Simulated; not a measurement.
## Geometry relaxation of Au₃BP₂ (part 1 of 3)

System: Au₃BP₂ (P1, 6 atoms in the cell).
Method: DFT, PBEsol, plane waves, PAW, no spin polarisation.

The structure was built on a prototype by a generator; it need not be a known phase. Figures and captions count atoms from 1; the log counts them from 0 in places.

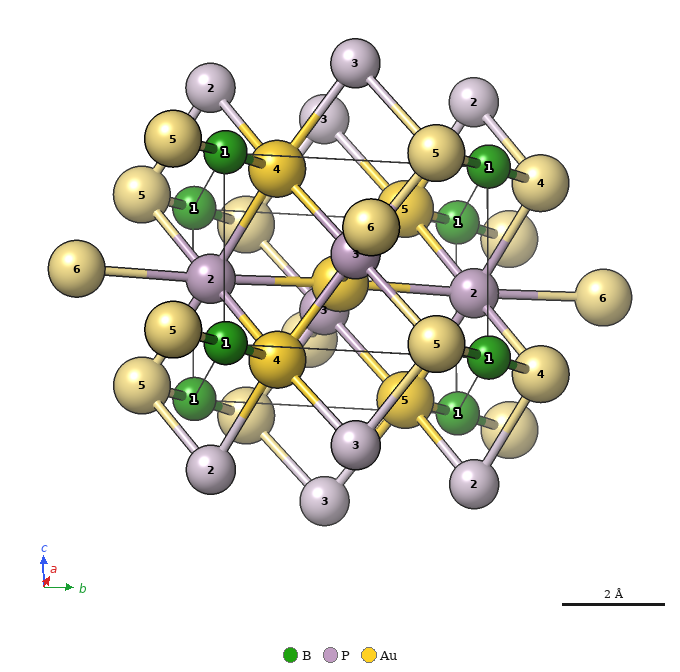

The structure as given in the input (ball-and-stick view of the cell of the calculation, seen at an oblique angle; neighbours outside the cell are drawn fainter; atoms are numbered from 1 in the order of the input). An atom can appear more than once, as a periodic image.

**The input**
```yaml
crystal:
  lattice:
    - [3.4823497199, -4.1294902465, -0.0238459299]
    - [3.4854266026, 4.1321315604, 0.0170522242]
    - [-0.0037098571, 0.0191718159, 3.8531608966]
  atoms:
    - { symbol: B, position: [0.0127563256, 0.00330647, 0.0005253802] }
    - { symbol: P, position: [0.4957663755, 0.0080596081, 0.4888466454] }
    - { symbol: P, position: [-0.0173610522, 0.5006941429, 0.5120123451] }
    - { symbol: Au, position: [0.7768010622, 0.2277403918, -0.0004955966] }
    - { symbol: Au, position: [0.2381646261, 0.7774428147, -0.0120257257] }
    - { symbol: Au, position: [0.4979806549, 0.4989084308, 0.5023446225] }
kpoints:
  mp_grid: { grid: [4, 4, 4] }
hamiltonian:
  xc: pbesol
scf:
  occupations: { method: fermi_dirac, width: 0.05 }
relax:
  f_tol: 0.01
  cell: {}
  max_steps: 120
output:
  write_density: true
  write_potential: true
  elf: true
  volumetric_format: npy
```

Run as:
```bash
dft run input.yaml --threads 2 --pin off --max-ram 2211MiB --backend cpu --events-out ev --progress --plain --runs-dir out
```

**What the program printed**
```
Engine: dft, aarch64-unknown-linux-gnu
Pseudopotentials: kind: paw
Pseudopotential: B, paw, valence charge 3, recommended cutoff 420 eV (normal), B.paw
Pseudopotential: P, paw, valence charge 5, recommended cutoff 420 eV (normal), P.paw
Pseudopotential: Au, paw, valence charge 19, recommended cutoff 420 eV (normal), Au.paw
Functional definition: PBEsol
  exchange = pbesol_x
  correlation = pbesol_c
Crystal: 6 atoms, lattice volume = 110.901 Å³
Basis set: ecut = 420 eV, 2163 PW (Γ), exchange–correlation on 80×80×54 points (8 copies of the dense FFT grid, shifted against one another)
Bands: 42, of which v1, the nominal top of the filled ones, is band 35 counted from 1 (34 counted from 0)
Symmetry: 1 space group operations
Space group: P1 (ITA 1), of the structure as read, at distance tolerance 4.8e-5 Å
k-points: 36 of 64 (time reversal used)
Non-local potential: B, projectors of the file, l = 0: 2, l = 1: 2, l = 2: 1
Non-local potential: P, projectors of the file, l = 0: 2, l = 1: 2, l = 2: 2
Non-local potential: Au, projectors of the file, l = 0: 3, l = 1: 2, l = 2: 2, l = 3: 1
PAW form: soft (Blöchl's): semilocal exchange-correlation on the pseudo side does not see the compensation charge
PAW frozen core: B, regenerated for the run's functional, and the local potential with it (the file was generated under x = pbe(κ = 0.804, μ = 0.2195149727645171), c = pbe(β = 0.06672455060314922))
PAW frozen core: P, regenerated for the run's functional, and the local potential with it (the file was generated under x = pbe(κ = 0.804, μ = 0.2195149727645171), c = pbe(β = 0.06672455060314922))
PAW frozen core: Au, regenerated for the run's functional, and the local potential with it (the file was generated under x = pbe(κ = 0.804, μ = 0.2195149727645171), c = pbe(β = 0.06672455060314922))
PAW one-centre angular grid: B, 110 points (default); XC on 64 Gauss nodes
PAW one-centre angular grid: P, 110 points (default); XC on 64 Gauss nodes
PAW one-centre angular grid: Au, 590 points (default); XC on 64 Gauss nodes
Initial density: superposition of atomic densities (neutral atoms: chi_scale 0, normalization atom), corrected by the library's trained network
Initial wavefunctions: pseudopotential atomic-orbital guess
Functional: x = pbesol(κ = 0.804, μ = 0.12345679012345678), c = pbesol(β = 0.046)
SCF iter   1: F=—  HF=-40649.936056 eV  |F-HF|=—  |Δ(HF+E_count)|=         —  Δρ=8.68e-3  dr2=1.18e-1  ethr=1.77e-3  ⟨swp⟩=7.7  Hψ=6559  notcnv=0  defer=3
preconditioner: auto → LDOS  [metal: Δε(μ)=0.056 eV  Ē_g=7.944 eV  σ=0.050 eV  W_gap=0.27  n_scr=34 (ndim 8)  ℏωp=23.9 eV  f_vac=0.021  D(μ)=2.06/eV (n_scr^D=10)  β→1.0]
SCF iter   2: F=—  HF=-40649.921442 eV  |F-HF|=—  |Δ(HF+E_count)|=   1.46e-2  Δρ=7.41e-3  dr2=6.33e-2  ethr=1.68e-4  ⟨swp⟩=2.9  Hψ=3119  notcnv=0  defer=40
SCF iter   3: F=—  HF=-40649.902886 eV  |F-HF|=—  |Δ(HF+E_count)|=   1.86e-2  Δρ=1.18e-3  dr2=1.69e-3  ethr=9.05e-5  ⟨swp⟩=2.0  Hψ=2550  notcnv=0  defer=40
SCF iter   4: F=—  HF=-40649.902456 eV  |F-HF|=—  |Δ(HF+E_count)|=   4.30e-4  Δρ=1.82e-4  dr2=5.12e-5  ethr=2.41e-6  ⟨swp⟩=2.0  Hψ=2300  notcnv=0  defer=40
SCF iter   5: F=—  HF=-40649.902442 eV  |F-HF|=—  |Δ(HF+E_count)|=   1.45e-5  Δρ=5.73e-5  dr2=4.97e-6  ethr=7.31e-8  ⟨swp⟩=2.0  Hψ=2344  notcnv=0  defer=40
SCF iter   6: F=—  HF=-40649.902441 eV  |F-HF|=—  |Δ(HF+E_count)|=   2.40e-7  Δρ=1.24e-5  dr2=2.00e-7  ethr=7.10e-9  ⟨swp⟩=2.0  Hψ=2248  notcnv=0  defer=40
SCF iter   7: F=-40649.902441 eV  HF=-40649.902441 eV  |F-HF|=7.22e-9  |Δ(HF+E_count)|=   1.28e-8  Δρ=3.55e-6  dr2=1.83e-8  ethr=1.43e-10  ⟨swp⟩=9.5  Hψ=10022  notcnv=0
SCF 1 converged in 7 iterations: F = -40649.902441 eV  dr2 = 1.83e-8
  greatest PAW one-centre occupation: 1.001 electrons in one spin orbital (limit 2), on the Au atom at site 3 (counted from 0), in its partial waves of l = 0
relax step   1: F+E_penalty+E_count = -40649.90244149 eV  Δ(F+E_penalty+E_count) = +0.000e0 eV  max|allowed force component| = 1.575e0 eV/Å  Δτ_max = 0.0000 Å  P = -0.880 GPa  Ω = 110.901 Å³  (7 SCF iters, dr2 threshold 1.00e-7 eV, accepted)
Crystal: 6 atoms, lattice volume = 105.393 Å³
Basis set: ecut = 420 eV, 2057 PW (Γ), exchange–correlation on 80×80×54 points (8 copies of the dense FFT grid, shifted against one another)
Initial density: handed on by an earlier stage of this run
Initial wavefunctions: those handed on with the density
iter 1 solved again at ethr=2.14e-4 eV; its pass at ethr=3.10e-3 eV (dr2=1.50e-1 eV) is discarded
SCF iter   1: F=—  HF=-40650.025574 eV  |F-HF|=—  |Δ(HF+E_count)|=         —  Δρ=1.17e-2  dr2=1.51e-1  ethr=2.14e-4  ⟨swp⟩=2.2  Hψ=7553  notcnv=0
preconditioner: auto → Kerker (q_TF=auto, 2.548 Å⁻¹)  [metal: Δε(μ)=0.042 eV  Ē_g=8.198 eV  σ=0.050 eV  W_gap=0.20  n_scr=34 (ndim 8)  ℏωp=24.5 eV  f_vac=0.006  D(μ)=1.63/eV (n_scr^D=8)]
SCF iter   2: F=—  HF=-40649.997492 eV  |F-HF|=—  |Δ(HF+E_count)|=   2.81e-2  Δρ=6.03e-3  dr2=3.64e-2  ethr=2.14e-4  ⟨swp⟩=2.0  Hψ=1753  notcnv=0
SCF iter   3: F=—  HF=-40649.988619 eV  |F-HF|=—  |Δ(HF+E_count)|=   8.87e-3  Δρ=1.04e-3  dr2=2.07e-3  ethr=5.20e-5  ⟨swp⟩=2.1  Hψ=2292  notcnv=0
SCF iter   4: F=—  HF=-40649.988239 eV  |F-HF|=—  |Δ(HF+E_count)|=   3.80e-4  Δρ=3.35e-4  dr2=2.59e-4  ethr=2.96e-6  ⟨swp⟩=2.2  Hψ=2249  notcnv=0
SCF iter   5: F=—  HF=-40649.988191 eV  |F-HF|=—  |Δ(HF+E_count)|=   4.76e-5  Δρ=1.43e-4  dr2=4.90e-5  ethr=3.71e-7  ⟨swp⟩=2.6  Hψ=2195  notcnv=0
SCF iter   6: F=—  HF=-40649.988184 eV  |F-HF|=—  |Δ(HF+E_count)|=   6.96e-6  Δρ=6.12e-5  dr2=7.91e-6  ethr=7.00e-8  ⟨swp⟩=2.2  Hψ=2342  notcnv=0
SCF iter   7: F=—  HF=-40649.988184 eV  |F-HF|=—  |Δ(HF+E_count)|=   4.20e-7  Δρ=2.26e-5  dr2=7.13e-7  ethr=1.13e-8  ⟨swp⟩=2.0  Hψ=2317  notcnv=0
SCF iter   8: F=-40649.988184 eV  HF=-40649.988184 eV  |F-HF|=1.79e-9  |Δ(HF+E_count)|=   2.23e-8  Δρ=6.97e-6  dr2=8.04e-8  ethr=8.57e-10  ⟨swp⟩=9.0  Hψ=10032  notcnv=0
SCF 2 converged in 8 iterations: F = -40649.988184 eV  dr2 = 8.04e-8
relax step   2: F+E_penalty+E_count = -40649.98818409 eV  Δ(F+E_penalty+E_count) = -8.574e-2 eV  max|allowed force component| = 4.555e-1 eV/Å  Δτ_max = 0.0887 Å  P = +3.468 GPa  Ω = 105.393 Å³  energy of the carried Pulay correction = +1.758e-3 eV  (8 SCF iters, dr2 threshold 6.00e-7 eV, accepted)
[... from here on the SCF iterations and repeated set-up lines of each step are left out, up to the last step ...]
SCF 3 converged in 8 iterations: F = -40650.035494 eV  dr2 = 9.28e-8
relax step   3: F+E_penalty+E_count = -40650.03549448 eV  Δ(F+E_penalty+E_count) = -4.731e-2 eV  max|allowed force component| = 3.006e-1 eV/Å  Δτ_max = 0.1617 Å  P = -1.001 GPa  Ω = 108.409 Å³  energy of the carried Pulay correction = +7.842e-4 eV  (8 SCF iters, dr2 threshold 6.00e-7 eV, accepted)
SCF 4 converged in 7 iterations: F = -40650.085808 eV  dr2 = 2.38e-7
relax step   4: F+E_penalty+E_count = -40650.08580774 eV  Δ(F+E_penalty+E_count) = -5.031e-2 eV  max|allowed force component| = 2.478e-1 eV/Å  Δτ_max = 0.1592 Å  P = -0.652 GPa  Ω = 107.706 Å³  energy of the carried Pulay correction = +1.009e-3 eV  (7 SCF iters, dr2 threshold 6.00e-7 eV, accepted)
SCF 5 converged in 7 iterations: F = -40650.135490 eV  dr2 = 2.54e-7
relax step   5: F+E_penalty+E_count = -40650.13548958 eV  Δ(F+E_penalty+E_count) = -4.968e-2 eV  max|allowed force component| = 3.039e-1 eV/Å  Δτ_max = 0.1299 Å  P = -1.199 GPa  Ω = 107.264 Å³  energy of the carried Pulay correction = +1.151e-3 eV  (7 SCF iters, dr2 threshold 6.00e-7 eV, accepted)
SCF 6 converged in 7 iterations: F = -40650.213535 eV  dr2 = 9.88e-8
relax step   6: F+E_penalty+E_count = -40650.21353465 eV  Δ(F+E_penalty+E_count) = -7.805e-2 eV  max|allowed force component| = 5.414e-1 eV/Å  Δτ_max = 0.1936 Å  P = -2.966 GPa  Ω = 107.097 Å³  energy of the carried Pulay correction = +1.204e-3 eV  (7 SCF iters, dr2 threshold 6.00e-7 eV, accepted)
SCF 7 converged in 7 iterations: F = -40650.410571 eV  dr2 = 7.84e-8
relax step   7: F+E_penalty+E_count = -40650.41057074 eV  Δ(F+E_penalty+E_count) = -1.970e-1 eV  max|allowed force component| = 6.209e-1 eV/Å  Δτ_max = 0.1992 Å  P = -3.125 GPa  Ω = 104.739 Å³  energy of the carried Pulay correction = +1.972e-3 eV  (7 SCF iters, dr2 threshold 6.00e-7 eV, accepted)
SCF 8 converged in 6 iterations: F = -40650.675257 eV  dr2 = 2.35e-7
relax step   8: F+E_penalty+E_count = -40650.67525660 eV  Δ(F+E_penalty+E_count) = -2.647e-1 eV  max|allowed force component| = 8.410e-1 eV/Å  Δτ_max = 0.1981 Å  P = -3.091 GPa  Ω = 102.212 Å³  energy of the carried Pulay correction = +2.814e-3 eV  (6 SCF iters, dr2 threshold 6.00e-7 eV, accepted)
SCF 9 converged in 6 iterations: F = -40651.028823 eV  dr2 = 2.40e-7
relax step   9: F+E_penalty+E_count = -40651.02882262 eV  Δ(F+E_penalty+E_count) = -3.536e-1 eV  max|allowed force component| = 1.211e0 eV/Å  Δτ_max = 0.1957 Å  P = -2.217 GPa  Ω = 99.720 Å³  energy of the carried Pulay correction = +3.664e-3 eV  (6 SCF iters, dr2 threshold 6.00e-7 eV, accepted)
SCF 10 converged in 6 iterations: F = -40651.429773 eV  dr2 = 2.89e-7
relax step  10: F+E_penalty+E_count = -40651.42977316 eV  Δ(F+E_penalty+E_count) = -4.010e-1 eV  max|allowed force component| = 1.373e0 eV/Å  Δτ_max = 0.1984 Å  P = -0.807 GPa  Ω = 97.661 Å³  energy of the carried Pulay correction = +4.382e-3 eV  (6 SCF iters, dr2 threshold 6.00e-7 eV, accepted)
SCF 11 converged in 7 iterations: F = -40651.925799 eV  dr2 = 6.39e-8
relax step  11: F+E_penalty+E_count = -40651.92579876 eV  Δ(F+E_penalty+E_count) = -4.960e-1 eV  max|allowed force component| = 1.626e0 eV/Å  Δτ_max = 0.1952 Å  P = +2.002 GPa  Ω = 95.814 Å³  energy of the carried Pulay correction = +5.038e-3 eV  (7 SCF iters, dr2 threshold 6.00e-7 eV, accepted)
SCF 12 converged in 8 iterations: F = -40652.244685 eV  dr2 = 9.01e-8
relax step  12: F+E_penalty+E_count = -40652.24468549 eV  Δ(F+E_penalty+E_count) = -3.189e-1 eV  max|allowed force component| = 1.151e0 eV/Å  Δτ_max = 0.2000 Å  P = +0.191 GPa  Ω = 96.462 Å³  energy of the carried Pulay correction = +4.806e-3 eV  (8 SCF iters, dr2 threshold 6.00e-7 eV, accepted)
SCF 13 converged in 8 iterations: F = -40652.632937 eV  dr2 = 2.16e-7
relax step  13: F+E_penalty+E_count = -40652.63293693 eV  Δ(F+E_penalty+E_count) = -3.883e-1 eV  max|allowed force component| = 3.263e-1 eV/Å  Δτ_max = 0.2000 Å  P = +0.193 GPa  Ω = 96.240 Å³  energy of the carried Pulay correction = +4.886e-3 eV  (8 SCF iters, dr2 threshold 6.00e-7 eV, accepted)
SCF 14 converged in 8 iterations: F = -40652.780460 eV  dr2 = 3.64e-7
relax step  14: F+E_penalty+E_count = -40652.78045972 eV  Δ(F+E_penalty+E_count) = -1.475e-1 eV  max|allowed force component| = 2.590e-1 eV/Å  Δτ_max = 0.2000 Å  P = +0.405 GPa  Ω = 97.311 Å³  energy of the carried Pulay correction = +4.505e-3 eV  (8 SCF iters, dr2 threshold 6.00e-7 eV, accepted)
SCF 15 converged in 6 iterations: F = -40652.805328 eV  dr2 = 1.72e-7
relax step  15: F+E_penalty+E_count = -40652.80532782 eV  Δ(F+E_penalty+E_count) = -2.487e-2 eV  max|allowed force component| = 1.376e-1 eV/Å  Δτ_max = 0.0485 Å  P = -0.742 GPa  Ω = 98.268 Å³  energy of the carried Pulay correction = +4.169e-3 eV  (6 SCF iters, dr2 threshold 6.00e-7 eV, accepted)
SCF 16 converged in 5 iterations: F = -40652.812743 eV  dr2 = 5.14e-7
relax step  16: F+E_penalty+E_count = -40652.81274320 eV  Δ(F+E_penalty+E_count) = -7.415e-3 eV  max|allowed force component| = 1.240e-1 eV/Å  Δτ_max = 0.0356 Å  P = +0.239 GPa  Ω = 97.503 Å³  energy of the carried Pulay correction = +4.438e-3 eV  (5 SCF iters, dr2 threshold 6.00e-7 eV, accepted)
SCF 17 converged in 6 iterations: F = -40652.815700 eV  dr2 = 7.50e-8
relax step  17: F+E_penalty+E_count = -40652.81570020 eV  Δ(F+E_penalty+E_count) = -2.957e-3 eV  max|allowed force component| = 1.871e-2 eV/Å  Δτ_max = 0.0241 Å  P = +0.145 GPa  Ω = 97.529 Å³  energy of the carried Pulay correction = +4.428e-3 eV  (6 SCF iters, dr2 threshold 6.00e-7 eV, accepted)
SCF 18 converged in 7 iterations: F = -40652.815386 eV  dr2 = 1.64e-8
relax step  18: F+E_penalty+E_count = -40652.81538555 eV  Δ(F+E_penalty+E_count) = +3.146e-4 eV  max|allowed force component| = 4.574e-2 eV/Å  Δτ_max = 0.0426 Å  P = -0.231 GPa  Ω = 97.647 Å³  energy of the carried Pulay correction = +4.387e-3 eV  (7 SCF iters, dr2 threshold 1.43e-7 eV, rejected (line search))
SCF 19 converged in 10 iterations: F = -40652.816220 eV  dr2 = 1.41e-11
relax step  19: F+E_penalty+E_count = -40652.81622018 eV  Δ(F+E_penalty+E_count) = -5.200e-4 eV  max|allowed force component| = 1.788e-2 eV/Å  Δτ_max = 0.0203 Å  P = -0.053 GPa  Ω = 97.614 Å³  energy of the carried Pulay correction = +4.398e-3 eV  (10 SCF iters, accepted)
SCF 20 converged in 6 iterations: F = -40652.816339 eV  dr2 = 1.50e-8
relax step  20: F+E_penalty+E_count = -40652.81633877 eV  Δ(F+E_penalty+E_count) = -1.186e-4 eV  max|allowed force component| = 1.418e-2 eV/Å  Δτ_max = 0.0099 Å  P = -0.065 GPa  Ω = 97.616 Å³  energy of the carried Pulay correction = +4.398e-3 eV  (6 SCF iters, dr2 threshold 2.36e-8 eV, accepted)
SCF 21 converged in 6 iterations: F = -40652.816462 eV  dr2 = 1.88e-8
relax step  21: F+E_penalty+E_count = -40652.81646224 eV  Δ(F+E_penalty+E_count) = -1.235e-4 eV  max|allowed force component| = 9.390e-3 eV/Å  Δτ_max = 0.0092 Å  P = -0.032 GPa  Ω = 97.581 Å³  energy of the carried Pulay correction = +4.410e-3 eV  (6 SCF iters, dr2 threshold 2.79e-8 eV, accepted)
SCF 22 converged in 9 iterations: F = -40652.816896 eV  dr2 = 4.48e-9
relax step  22: F+E_penalty+E_count = -40652.81689625 eV  Δ(F+E_penalty+E_count) = -4.340e-4 eV  max|allowed force component| = 5.589e-2 eV/Å  Δτ_max = 0.0743 Å  P = +0.064 GPa  Ω = 97.396 Å³  energy of the carried Pulay correction = +4.475e-3 eV  (9 SCF iters, dr2 threshold 1.86e-8 eV, accepted)
SCF 23 converged in 7 iterations: F = -40652.816813 eV  dr2 = 8.93e-8
relax step  23: F+E_penalty+E_count = -40652.81681325 eV  Δ(F+E_penalty+E_count) = +8.301e-5 eV  max|allowed force component| = 2.015e-2 eV/Å  Δτ_max = 0.0535 Å  P = -0.028 GPa  Ω = 97.565 Å³  energy of the carried Pulay correction = +4.416e-3 eV  (7 SCF iters, dr2 threshold 2.44e-7 eV, rejected (line search))
SCF 24 converged in 12 iterations: F = -40652.817353 eV  dr2 = 7.27e-12
relax step  24: F+E_penalty+E_count = -40652.81735269 eV  Δ(F+E_penalty+E_count) = -4.564e-4 eV  max|allowed force component| = 5.124e-2 eV/Å  Δτ_max = 0.0209 Å  P = +0.084 GPa  Ω = 97.479 Å³  energy of the carried Pulay correction = +4.446e-3 eV  (12 SCF iters, accepted)
SCF 25 converged in 7 iterations: F = -40652.817314 eV  dr2 = 5.79e-8
relax step  25: F+E_penalty+E_count = -40652.81731448 eV  Δ(F+E_penalty+E_count) = +3.821e-5 eV  max|allowed force component| = 4.282e-2 eV/Å  Δτ_max = 0.0390 Å  P = -0.090 GPa  Ω = 97.609 Å³  energy of the carried Pulay correction = +4.400e-3 eV  (7 SCF iters, dr2 threshold 2.76e-7 eV, accepted)
SCF 26 converged in 6 iterations: F = -40652.818185 eV  dr2 = 1.18e-7
relax step  26: F+E_penalty+E_count = -40652.81818509 eV  Δ(F+E_penalty+E_count) = -8.706e-4 eV  max|allowed force component| = 2.008e-2 eV/Å  Δτ_max = 0.0201 Å  P = +0.022 GPa  Ω = 97.471 Å³  energy of the carried Pulay correction = +4.449e-3 eV  (6 SCF iters, dr2 threshold 1.38e-7 eV, accepted)
SCF 27 converged in 7 iterations: F = -40652.818198 eV  dr2 = 6.02e-9
relax step  27: F+E_penalty+E_count = -40652.81819791 eV  Δ(F+E_penalty+E_count) = -1.282e-5 eV  max|allowed force component| = 2.072e-2 eV/Å  Δτ_max = 0.0152 Å  P = +0.013 GPa  Ω = 97.497 Å³  energy of the carried Pulay correction = +4.440e-3 eV  (7 SCF iters, dr2 threshold 2.52e-8 eV, accepted)
SCF 28 converged in 6 iterations: F = -40652.818237 eV  dr2 = 5.81e-9
relax step  28: F+E_penalty+E_count = -40652.81823662 eV  Δ(F+E_penalty+E_count) = -3.871e-5 eV  max|allowed force component| = 1.048e-2 eV/Å  Δτ_max = 0.0079 Å  P = -0.016 GPa  Ω = 97.521 Å³  energy of the carried Pulay correction = +4.431e-3 eV  (6 SCF iters, dr2 threshold 3.92e-8 eV, accepted)
SCF 29 converged in 6 iterations: F = -40652.818305 eV  dr2 = 8.39e-9
relax step  29: F+E_penalty+E_count = -40652.81830473 eV  Δ(F+E_penalty+E_count) = -6.811e-5 eV  max|allowed force component| = 7.095e-3 eV/Å  Δτ_max = 0.0061 Å  P = +0.027 GPa  Ω = 97.485 Å³  energy of the carried Pulay correction = +4.444e-3 eV  (6 SCF iters, dr2 threshold 1.27e-8 eV, accepted)
SCF 30 converged in 6 iterations: F = -40652.818306 eV  dr2 = 2.01e-9
relax step  30: F+E_penalty+E_count = -40652.81830626 eV  Δ(F+E_penalty+E_count) = -1.525e-6 eV  max|allowed force component| = 5.844e-3 eV/Å  Δτ_max = 0.0038 Å  P = +0.009 GPa  Ω = 97.517 Å³  energy of the carried Pulay correction = +4.433e-3 eV  (6 SCF iters, dr2 threshold 9.22e-9 eV, accepted)
SCF 31 converged in 7 iterations: F = -40652.819858 eV  dr2 = 8.91e-12
relax step  31: F+E_penalty+E_count = -40652.81985760 eV  Δ(F+E_penalty+E_count) = -1.551e-3 eV  max|allowed force component| = 5.730e-3 eV/Å  Δτ_max = 0.0000 Å  P = +0.055 GPa  Ω = 97.517 Å³  stress off target by 1.60e-1 GPa  SCF on the basis re-selected at this cell (its energy is not comparable with the rows above)  (7 SCF iters)
SCF 32 converged in 7 iterations: F = -40652.820276 eV  dr2 = 9.80e-9
relax step  32: F+E_penalty+E_count = -40652.82027565 eV  Δ(F+E_penalty+E_count) = -4.181e-4 eV  max|allowed force component| = 1.302e-2 eV/Å  Δτ_max = 0.0158 Å  P = -0.047 GPa  Ω = 97.633 Å³  energy of the carried Pulay correction = -4.426e-5 eV  (7 SCF iters, dr2 threshold 6.40e-8 eV, accepted)
SCF 33 converged in 9 iterations: F = -40652.811640 eV  dr2 = 4.67e-9
relax step  33: F+E_penalty+E_count = -40652.81164023 eV  Δ(F+E_penalty+E_count) = +8.635e-3 eV  max|allowed force component| = 6.190e-2 eV/Å  Δτ_max = 0.0732 Å  P = +0.142 GPa  Ω = 97.717 Å³  energy of the carried Pulay correction = -7.212e-5 eV  (9 SCF iters, dr2 threshold 2.99e-8 eV, rejected (line search))
SCF 34 converged in 11 iterations: F = -40652.820588 eV  dr2 = 3.54e-11
relax step  34: F+E_penalty+E_count = -40652.82058837 eV  Δ(F+E_penalty+E_count) = -3.127e-4 eV  max|allowed force component| = 1.507e-2 eV/Å  Δτ_max = 0.0065 Å  P = -0.048 GPa  Ω = 97.660 Å³  energy of the carried Pulay correction = -5.371e-5 eV  (11 SCF iters, accepted)
SCF 35 converged in 8 iterations: F = -40652.819426 eV  dr2 = 1.09e-8
relax step  35: F+E_penalty+E_count = -40652.81942599 eV  Δ(F+E_penalty+E_count) = +1.162e-3 eV  max|allowed force component| = 4.751e-2 eV/Å  Δτ_max = 0.0388 Å  P = -0.003 GPa  Ω = 97.753 Å³  energy of the carried Pulay correction = -8.977e-5 eV  (8 SCF iters, dr2 threshold 2.87e-8 eV, rejected (line search))
SCF 36 converged in 11 iterations: F = -40652.820842 eV  dr2 = 7.05e-12
relax step  36: F+E_penalty+E_count = -40652.82084202 eV  Δ(F+E_penalty+E_count) = -2.537e-4 eV  max|allowed force component| = 2.949e-2 eV/Å  Δτ_max = 0.0171 Å  P = +0.032 GPa  Ω = 97.613 Å³  energy of the carried Pulay correction = -3.673e-5 eV  (11 SCF iters, accepted)
SCF 37 converged in 6 iterations: F = -40652.820989 eV  dr2 = 1.27e-8
```

Timing: the PBEsol relaxation behind this (6 atoms in its input) took 4.7 min of wall time on 2 threads of Arm Neoverse V2, with a peak memory of 0.42 GiB. The host was shared with other jobs. The program was a development build.
